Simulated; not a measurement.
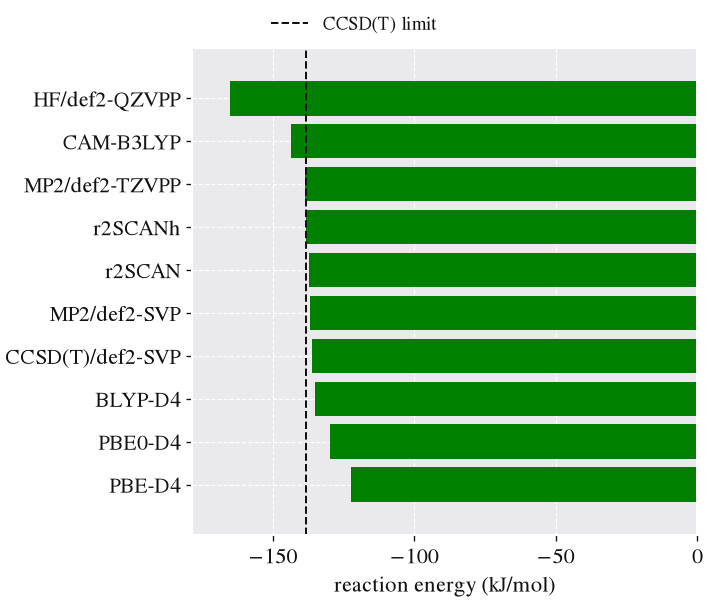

Electronic reaction energy of C₂H₇FOSi (CC[SiH](O)F) + SiH₃OF (O[SiH2]F) → Si₂H₄O₂F₂ (O[SiH](F)O[SiH2]F) + C₂H₆ (CC) (SMILES in brackets) at several levels (functionals in def2-TZVPP unless a basis is named), isolated molecules at PBE0-D4 triple-zeta geometries, minima by their frequencies, no zero-point or thermal terms. The line is frozen-core CCSD(T) at the basis limit (MP2 extrapolated from triple and quadruple zeta, plus CCSD(T) less MP2 in a smaller set). No dispersion term is added to CAM-B3LYP, r2SCANh and r2SCAN. The distance of MP2/def2-TZVPP, MP2/def2-SVP and CCSD(T)/def2-SVP to the limit includes basis error.

Q: Which level comes closest to the line (CCSD(T) limit), and which misses most?

A: Closest r2SCANh (−138.4 kJ/mol), against −138.3 kJ/mol; farthest HF/def2-QZVPP (−165.3 kJ/mol).

Q: What range do the values span, the line included?

A: From −165.3 kJ/mol (HF/def2-QZVPP) to −122.6 kJ/mol (PBE-D4).

Note: one conformer of each flexible molecule.
